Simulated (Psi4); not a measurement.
# P2H4: a chain of runs

Wanted: a structure relaxation (singlet P2H4, PBE/6-31G), then the energy (doublet [P2H4]+, UPBE/6-31G), then a geometry optimisation (doublet [P2H4]+, UPBE/6-31G), then a single-point energy (singlet P2H4, PBE/6-31G) of H4P2. 

Program for the calculation: Psi4 1.11.

## (1) The system as given

P2H4: 6 atoms, total charge 0, spin state singlet. Geometry: relaxed at GFN2-xTB. The run starts from this shape.

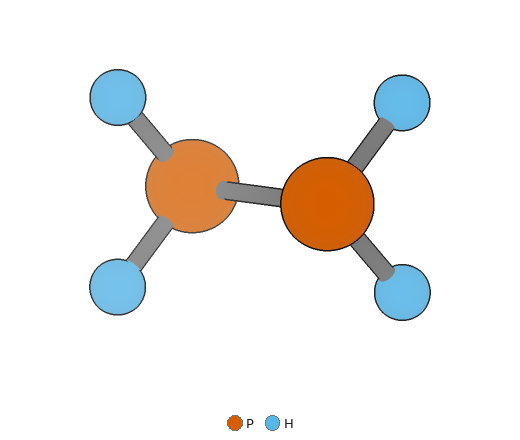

The structure, seen from a chosen angle (phosphorus orange, hydrogen blue).

## (2) A geometry optimisation at PBE/6-31G (density fitting) (run 1)

The input, calc.inp:

```
memory 1600 MB

molecule molecule1 {
  P     -0.283120    -0.174900    -1.025310
  P      0.283570     0.173040     1.022920
  H     -1.638040     0.064280    -0.786220
  H     -0.441740    -1.549570    -0.845880
  H      1.639250    -0.062150     0.789640
  H      0.440080     1.549300     0.844850
  units angstrom
}


e, wfn = optimize('pbe/6-31G', return_wfn=True)
print_variables()
```

Started as:

```
$ psi4 -i calc.inp -o calc.out -n 1
```

calc.out:

```text
[...]
  Running in c1 symmetry.
[...]
  Nuclear repulsion =   91.209731348264143
[...]
  Multiplicity = 1
[...]
  Nalpha       = 17
  Nbeta        = 17
[...]
    Number of basis functions: 34
[...]
   @DF-RKS iter   1:  -684.57872727242898   -3.20033e-02   8.44244e-03 ADIIS/DIIS
[...]
   @DF-RKS iter   5:  -684.66608080138519   -1.25056e-12   4.53634e-09 DIIS
[...]
    Orbital Energies [Eh]
    ---------------------
    Doubly Occupied:
       1A    -76.322549     2A    -76.322533     3A     -6.329204
       4A     -6.329157     5A     -4.546260     6A     -4.546196
       7A     -4.545824     8A     -4.545807     9A     -4.540805
      10A     -4.540779    11A     -0.629489    12A     -0.553157
      13A     -0.373556    14A     -0.336933    15A     -0.311834
      16A     -0.282470    17A     -0.215010
[...]
  @DF-RKS Final Energy:  -684.66608080138519
   => Energetics <=
    Nuclear Repulsion Energy =             83.7043117221313935
    One-Electron Energy =               -1112.5324872170338040
    Two-Electron Energy =                 391.6915323116389231
    DFT Exchange-Correlation Energy =     -47.5294376181217544
    Empirical Dispersion Energy =           0.0000000000000000
    VV10 Nonlocal Energy =                  0.0000000000000000
    Total Energy =                       -684.6660808013851920
[...]
 Multipole Moments:
 ------------------------------------------------------------------------------------
     Multipole            Electronic (a.u.)      Nuclear  (a.u.)        Total (a.u.)
 ------------------------------------------------------------------------------------
 L = 1.  Multiply by 2.5417464519 to convert [e a0] to [Debye]
 Dipole X            :          0.0000033           -0.0000097           -0.0000064
 Dipole Y            :         -0.0000146            0.0000198            0.0000052
 Dipole Z            :          0.0000094           -0.0000078            0.0000016
 Magnitude           :                                                    0.0000084
[...]
  -Total Gradient:
     Atom            X                  Y                   Z
    ------   -----------------  -----------------  -----------------
       1        0.000007688103     0.000003942123     0.000044944365
       2       -0.000007979959    -0.000004464055    -0.000044650015
       3        0.000005433538    -0.000000593085    -0.000001987369
       4        0.000001029465     0.000005682538    -0.000001429843
       5       -0.000005519063     0.000000846345     0.000001502672
       6       -0.000000651845    -0.000005413700     0.000001619748
[...]
    Final optimized geometry and variables:
    Molecular point group: c1
    Full point group: C1
    Geometry (in Angstrom), charge = 0, multiplicity = 1:
    P           -0.328774835105    -0.203985709751    -1.128155989499
    P            0.328775162368     0.203985044858     1.128156250190
    H           -1.747263889764     0.049412897611    -0.855221968381
    H           -0.487884903653    -1.646318430305    -0.915614435673
    H            1.747263531773    -0.049395714480     0.855201362690
    H            0.487875203774     1.646321681527     0.915627029462
  Variable Map:
  ----------------------------------------------------------------------------
  "CURRENT ENERGY"              =>    -684.666080801385
  "CURRENT REFERENCE ENERGY"    =>    -684.666080801385
[...]
```

Standard output:

```text
Optimizer: Optimization complete!
```

It took 18 s on 1 thread of Intel Xeon Platinum 8375C at 2.90GHz (Ice Lake), shared host; peak memory 0.35 GiB.

The path in brief:

```tsv
step	energy from the first frame kept (eV)	largest force (eV/Å)
0	0.0000	3.0592
1	-0.4448	1.1899
2	-0.5043	0.3903
3	-0.5115	0.1393
4	-0.5124	0.0470
5	-0.5125	0.0157
6	-0.5126	0.0024
```

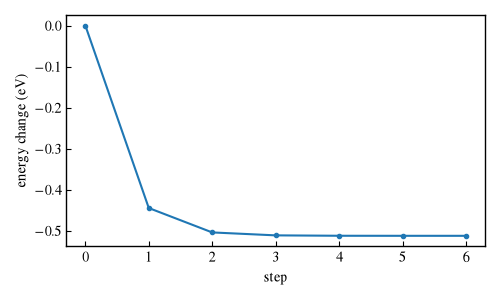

Energy along the run.

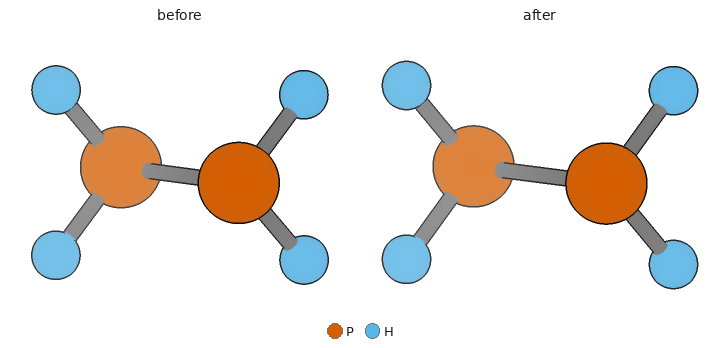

Before and after, at one scale.

After the run. Bond lengths: P1–P2 2.385 Å, P1–H3 1.467 Å, P1–H4 1.467 Å, P2–H5 1.467 Å, P2–H6 1.467 Å. Angles: P1–P2–H5 93.5°, P1–P2–H6 93.5°, P2–P1–H3 93.5°, P2–P1–H4 93.5°, H5–P2–H6 92.2°, H3–P1–H4 92.2°.

## (3) The doublet cation: the energy at UPBE/6-31G (density fitting) (run 2)

The input, calc.in:

```
memory 1600 mb

molecule {
  1 2
  P     -0.328570    -0.204830    -1.129241
  P      0.328980     0.203140     1.127071
  H     -1.747060     0.048568    -0.856307
  H     -0.487681    -1.647163    -0.916700
  H      1.747468    -0.050240     0.854116
  H      0.488080     1.645477     0.914542
}

set basis 6-31G
set reference uks

energy('pbe')
```

Started as:

```
$ psi4 calc.in calc.out -n 1
```

calc.out:

```text
[...]
  Running in c1 symmetry.
[...]
  Nuclear repulsion =   83.704315697881867
[...]
  Multiplicity = 2
[...]
  Nalpha       = 17
  Nbeta        = 16
[...]
    Number of basis functions: 34
[...]
   @DF-UKS iter   1:  -684.32595070834100   -1.27661e-02   3.58338e-03 ADIIS/DIIS
[...]
   @DF-UKS iter   8:  -684.33567712843364   -4.98219e-08   2.54068e-07 DIIS
[...]
   @S^2 Observed:                7.540234393E-01
[...]
    Orbital Energies [Eh]
    ---------------------
    Alpha Occupied:
       1A    -76.589403     2A    -76.589387     3A     -6.594513
       4A     -6.594467     5A     -4.814141     6A     -4.814080
       7A     -4.809082     8A     -4.809066     9A     -4.808248
      10A     -4.808225    11A     -0.876047    12A     -0.798910
      13A     -0.605794    14A     -0.568196    15A     -0.552534
      16A     -0.540897    17A     -0.483085
    Alpha Virtual:
      18A     -0.303699    19A     -0.223591    20A     -0.216841
      21A     -0.194862    22A     -0.164282    23A      0.038394
      24A      0.038427    25A      0.046842    26A      0.070498
[...]
  @DF-UKS Final Energy:  -684.33567712843364
   => Energetics <=
    Nuclear Repulsion Energy =             83.7043156978818672
    One-Electron Energy =               -1103.8924066730696723
    Two-Electron Energy =                 383.0777371431770462
    DFT Exchange-Correlation Energy =     -47.2253232964228928
    Empirical Dispersion Energy =           0.0000000000000000
    VV10 Nonlocal Energy =                  0.0000000000000000
    Total Energy =                       -684.3356771284336446
[...]
 Multipole Moments:
 ------------------------------------------------------------------------------------
     Multipole            Electronic (a.u.)      Nuclear  (a.u.)        Total (a.u.)
 ------------------------------------------------------------------------------------
 L = 1.  Multiply by 2.5417464519 to convert [e a0] to [Debye]
 Dipole X            :          0.0000068           -0.0000118           -0.0000050
 Dipole Y            :         -0.0000158            0.0000200            0.0000042
 Dipole Z            :          0.0000031           -0.0000082           -0.0000050
 Magnitude           :                                                    0.0000083
[...]
```

Wall time 3.9 s (1 thread of Intel Xeon Platinum 8375C at 2.90GHz (Ice Lake), shared host); peak memory 0.31 GiB.

## (4) The doublet cation: a structure relaxation at UPBE/6-31G (density fitting) (run 3)

The input, run.py:

```python
import psi4

psi4.set_memory('1600 MB')
psi4.set_num_threads(1)
psi4.set_output_file('run.log', False)

m = psi4.geometry("""
1 2
P
P 1 2.385321
H 1 1.466567 2 93.49939
H 1 1.466566 3 92.179 2 93.64153
H 2 1.466565 1 93.49872 4 87.5993
H 2 1.466567 5 92.17873 1 -93.64184
symmetry c1
""")

psi4.set_options(dict(basis='6-31G', reference='uks'))

result, w = psi4.optimize("PBE", return_wfn=True)
print(f'PBE energy: {result:.10f} Eh')
print(m.to_string(dtype='xyz', units='Angstrom'))
for k, v in sorted(psi4.core.scalar_variables().items()):
    print(f'{k:45s} {v:18.10f}')
```

Started as:

```
$ python run.py
```

run.log:

```text
[...]
  Running in c1 symmetry.
[...]
  Nuclear repulsion =   83.704306814104484
[...]
  Multiplicity = 2
[...]
  Nalpha       = 17
  Nbeta        = 16
[...]
    Number of basis functions: 34
[...]
WARNING  [psi4.optking.displace:418] 	Unable to completely converge to displaced geometry.
WARNING  [psi4.optking.displace:419] 	RMS(dx):  1.953e-06 	Max(dx):  4.595e-06 	RMS(dq):  7.172e-03
WARNING  [psi4.optking.displace:426] 	Previous geometry is closer to target in internal coordinates, so using that one.
[...]
   @DF-UKS iter   0:  -684.35994018136103   -6.84360e+02   6.16834e-04
[...]
   @DF-UKS iter   5:  -684.35193074054007   -6.82121e-12   4.56117e-09 DIIS
[...]
   @S^2 Observed:                7.525404949E-01
[...]
    Orbital Energies [Eh]
    ---------------------
    Alpha Occupied:
       1A    -76.580271     2A    -76.580243     3A     -6.589168
       4A     -6.589125     5A     -4.807740     6A     -4.807523
       7A     -4.804086     8A     -4.804075     9A     -4.802649
      10A     -4.802623    11A     -0.887102    12A     -0.798498
      13A     -0.625433    14A     -0.588028    15A     -0.584513
      16A     -0.522013    17A     -0.449015
    Alpha Virtual:
      18A     -0.278142    19A     -0.220263    20A     -0.189534
      21A     -0.186630    22A     -0.186364    23A      0.030477
      24A      0.031459    25A      0.048308    26A      0.069130
[...]
  @DF-UKS Final Energy:  -684.35193074054007
   => Energetics <=
    Nuclear Repulsion Energy =             86.7817826588565993
    One-Electron Energy =               -1110.0842785959225694
    Two-Electron Energy =                 386.2199277345087012
    DFT Exchange-Correlation Energy =     -47.2693625379828006
    Empirical Dispersion Energy =           0.0000000000000000
    VV10 Nonlocal Energy =                  0.0000000000000000
    Total Energy =                       -684.3519307405400696
[...]
 Multipole Moments:
 ------------------------------------------------------------------------------------
     Multipole            Electronic (a.u.)      Nuclear  (a.u.)        Total (a.u.)
 ------------------------------------------------------------------------------------
 L = 1.  Multiply by 2.5417464519 to convert [e a0] to [Debye]
 Dipole X            :         -0.0000060            0.0000071            0.0000011
 Dipole Y            :         -0.0000028            0.0000046            0.0000019
 Dipole Z            :          0.0000052           -0.0000044            0.0000009
 Magnitude           :                                                    0.0000024
[...]
  -Total Gradient:
     Atom            X                  Y                   Z
    ------   -----------------  -----------------  -----------------
       1        0.000028037470    -0.000020803518    -0.000050313138
       2       -0.000028192272     0.000020878847     0.000050330486
       3       -0.000013371750     0.000002336812    -0.000000889001
       4       -0.000006140656     0.000012148607    -0.000000875050
       5        0.000013453435    -0.000002431483     0.000000866421
       6        0.000006214091    -0.000012129222     0.000000880272
[...]
    Final optimized geometry and variables:
    Molecular point group: c1
    Full point group: C1
    Geometry (in Angstrom), charge = 1, multiplicity = 2:
    P
    P             1    2.247233
    H             1    1.444145      2  103.868077
    H             1    1.444145      3  102.550843      2  107.932159
    H             2    1.444145      1  103.867981      4   73.052420
    H             2    1.444145      5  102.550795      1 -107.932002
```

The script printed:

```text
Optimizer: Optimization complete!
PBE energy: -684.3519307405 Eh
6
1 2 H4P2
P                    -0.000000119595    -0.000000078189    -1.123616320254
P                    -0.000000119595    -0.000000078189     1.123616466709
H                    -0.000000119595     1.402048568792    -1.469759393638
H                    -1.341157751627    -0.408700967166    -1.469759543680
H                     0.000008688673    -1.402049475122     1.469757219871
H                     1.341156533625     0.408706679525     1.469757216409

CURRENT ENERGY                                   -684.3519307405
CURRENT REFERENCE ENERGY                         -684.3519307405
DD SOLVATION ENERGY                                 0.0000000000
DFT FUNCTIONAL TOTAL ENERGY                      -684.3519307405
DFT TOTAL ENERGY                                 -684.3519307405
DFT VV10 ENERGY                                     0.0000000000
DFT XC ENERGY                                     -47.2693625380
GRID ELECTRONS ALPHA                               17.0000014583
GRID ELECTRONS BETA                                16.0000005110
GRID ELECTRONS TOTAL                               33.0000019692
NUCLEAR REPULSION ENERGY                           86.7817826589
ONE-ELECTRON ENERGY                             -1110.0842785959
OPTIMIZATION ITERATIONS                             5.0000000000
PCM POLARIZATION ENERGY                             0.0000000000
PE ENERGY                                           0.0000000000
SCF ITERATION ENERGY                             -684.3519307405
SCF ITERATIONS                                      5.0000000000
SCF TOTAL ENERGY                                 -684.3519307405
TWO-ELECTRON ENERGY                               386.2199277345
XC GRID RADIAL POINTS                              75.0000000000
XC GRID SPHERICAL POINTS                          302.0000000000
XC GRID TOTAL POINTS                           129942.0000000000
```

It took 19 s on 1 thread of Intel Xeon Platinum 8375C at 2.90GHz (Ice Lake), shared host; peak memory 0.35 GiB.

Steps, from the record of the run:

```tsv
step	energy from the first frame kept (eV)	largest force (eV/Å)
0	0.0000	2.3111
1	-0.3660	0.9585
2	-0.4406	0.1309
3	-0.4423	0.0281
4	-0.4423	0.0032
```

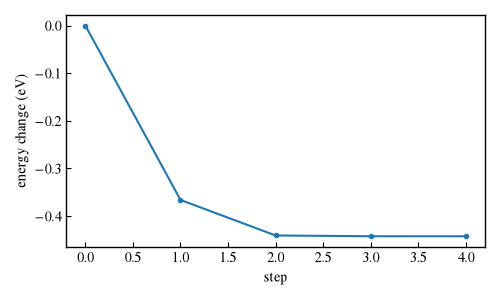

Energy along the run.

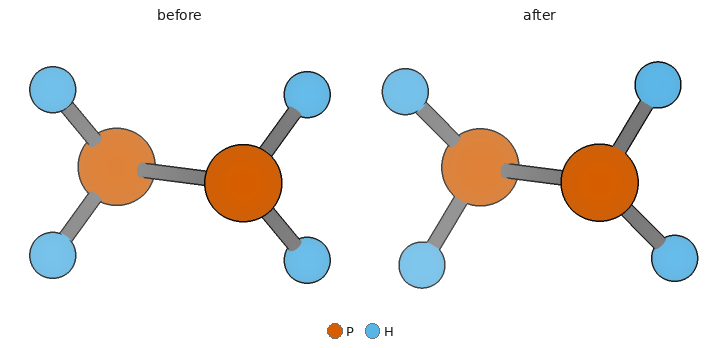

Before and after, at one scale.

After the run. Bond lengths: P1–P2 2.247 Å, P1–H3 1.444 Å, P1–H4 1.444 Å, P2–H5 1.444 Å, P2–H6 1.444 Å. Angles: P1–P2–H5 103.9°, P1–P2–H6 103.9°, P2–P1–H3 103.9°, P2–P1–H4 103.9°, H5–P2–H6 102.6°, H3–P1–H4 102.6°.

## (5) The energy at PBE/6-31G (density fitting) (run 4)

The input, job.py:

```python
import psi4

psi4.set_memory(1600000000)
psi4.set_num_threads(1)
psi4.set_output_file('psi4.out', False)

geom = psi4.geometry("""
P     -0.58494016    -0.36475683    -2.01053821
P      0.58571494     0.36156319     2.00643750
H     -3.28801385     0.00972075    -1.98201657
H     -0.36404062    -3.07176115    -2.27697069
H      3.28879053    -0.01289927     1.97790830
H      0.36480407     3.06856752     2.27286810
units bohr
symmetry c1
""")

psi4.set_options({
    'basis': '6-31G',
    'reference': 'rks',
})

result, w = psi4.energy("pbe", return_wfn=True)
print(f'pbe energy: {result:.10f} Eh')
for k, v in sorted(psi4.core.scalar_variables().items()):
    print(f'{k:45s} {v:18.10f}')
```

Started as:

```
$ python job.py
```

psi4.out:

```text
[...]
  Running in c1 symmetry.
[...]
  Nuclear repulsion =   86.781790143446798
[...]
  Multiplicity = 1
[...]
  Nalpha       = 17
  Nbeta        = 17
[...]
    Number of basis functions: 34
[...]
   @DF-RKS iter   1:  -684.57640202814491   -1.73690e-01   8.60335e-03 DIIS/ADIIS
[...]
   @DF-RKS iter   6:  -684.64808789434517   -4.71890e-08   6.00930e-07 DIIS
[...]
    Orbital Energies [Eh]
    ---------------------
    Doubly Occupied:
       1A    -76.314875     2A    -76.314847     3A     -6.325061
       4A     -6.325017     5A     -4.542805     6A     -4.542591
       7A     -4.542086     8A     -4.542075     9A     -4.534440
      10A     -4.534405    11A     -0.640067    12A     -0.553720
      13A     -0.393092    14A     -0.357517    15A     -0.344206
      16A     -0.259502    17A     -0.179943
[...]
  @DF-RKS Final Energy:  -684.64808789434517
   => Energetics <=
    Nuclear Repulsion Energy =             86.7817901434467984
    One-Electron Energy =               -1118.6747921518501698
    Two-Electron Energy =                 394.8147445760891401
    DFT Exchange-Correlation Energy =     -47.5698304620311134
    Empirical Dispersion Energy =           0.0000000000000000
    VV10 Nonlocal Energy =                  0.0000000000000000
    Total Energy =                       -684.6480878943451671
[...]
 Multipole Moments:
 ------------------------------------------------------------------------------------
     Multipole            Electronic (a.u.)      Nuclear  (a.u.)        Total (a.u.)
 ------------------------------------------------------------------------------------
 L = 1.  Multiply by 2.5417464519 to convert [e a0] to [Debye]
 Dipole X            :          0.0000021           -0.0000045           -0.0000024
 Dipole Y            :         -0.0000055            0.0000073            0.0000018
 Dipole Z            :          0.0000053           -0.0000045            0.0000007
 Magnitude           :                                                    0.0000031
[...]
```

The script printed:

```text
pbe energy: -684.6480878943 Eh
CURRENT ENERGY                                   -684.6480878943
CURRENT REFERENCE ENERGY                         -684.6480878943
DD SOLVATION ENERGY                                 0.0000000000
DFT FUNCTIONAL TOTAL ENERGY                      -684.6480878943
DFT TOTAL ENERGY                                 -684.6480878943
DFT VV10 ENERGY                                     0.0000000000
DFT XC ENERGY                                     -47.5698304620
GRID ELECTRONS ALPHA                               17.0000014675
GRID ELECTRONS BETA                                17.0000014675
GRID ELECTRONS TOTAL                               34.0000029351
NUCLEAR REPULSION ENERGY                           86.7817901434
ONE-ELECTRON ENERGY                             -1118.6747921519
PCM POLARIZATION ENERGY                             0.0000000000
PE ENERGY                                           0.0000000000
SCF ITERATION ENERGY                             -684.6480878943
SCF ITERATIONS                                      6.0000000000
SCF TOTAL ENERGY                                 -684.6480878943
TWO-ELECTRON ENERGY                               394.8147445761
XC GRID RADIAL POINTS                              75.0000000000
XC GRID SPHERICAL POINTS                          302.0000000000
XC GRID TOTAL POINTS                           129942.0000000000
```

Run time: 2.9 s. Hardware: 1 thread of Intel Xeon Platinum 8375C at 2.90GHz (Ice Lake), shared host; peak memory 0.31 GiB.

## (6) What came out

| quantity | value |
| --- | --- |
| run 1, PBE/6-31G: total energy at the end | -684.66608 Eh |
| run 1, PBE/6-31G: dipole moment | 0.00 D |
| run 1, PBE/6-31G: HOMO energy | -5.85 eV |
| run 1, PBE/6-31G: LUMO energy | -1.65 eV |
| run 1, PBE/6-31G: HOMO–LUMO gap | 4.20 eV |
| doublet cation, run 2: total energy | -684.33568 Eh |
| doublet cation, run 2: HOMO energy (highest over α and β) | -13.15 eV |
| doublet cation, run 2: LUMO energy (lowest over α and β) | -12.11 eV |
| doublet cation, run 2: ⟨S²⟩ | 0.754 |
| doublet cation, run 3: total energy at the end | -684.35193 Eh |
| doublet cation, run 3: HOMO energy (highest over α and β) | -12.22 eV |
| doublet cation, run 3: LUMO energy (lowest over α and β) | -11.20 eV |
| doublet cation, run 3: ⟨S²⟩ | 0.753 |
| run 4, PBE/6-31G: total energy | -684.64809 Eh |
| run 4, PBE/6-31G: HOMO energy | -4.90 eV |
| run 4, PBE/6-31G: LUMO energy | -1.15 eV |
| run 4, PBE/6-31G: HOMO–LUMO gap | 3.75 eV |
| adiabatic ionisation energy (to the doublet cation, no zero-point term) | 8.548 eV |

In words: The adiabatic ionisation energy (to the doublet cation, no zero-point term) is 8.55 eV (197 kcal/mol). The optimisation (run 1, PBE/6-31G) took 7 steps and changed the energy by -0.513 eV. The optimisation (doublet cation, run 3) took 5 steps and changed the energy by -0.442 eV.
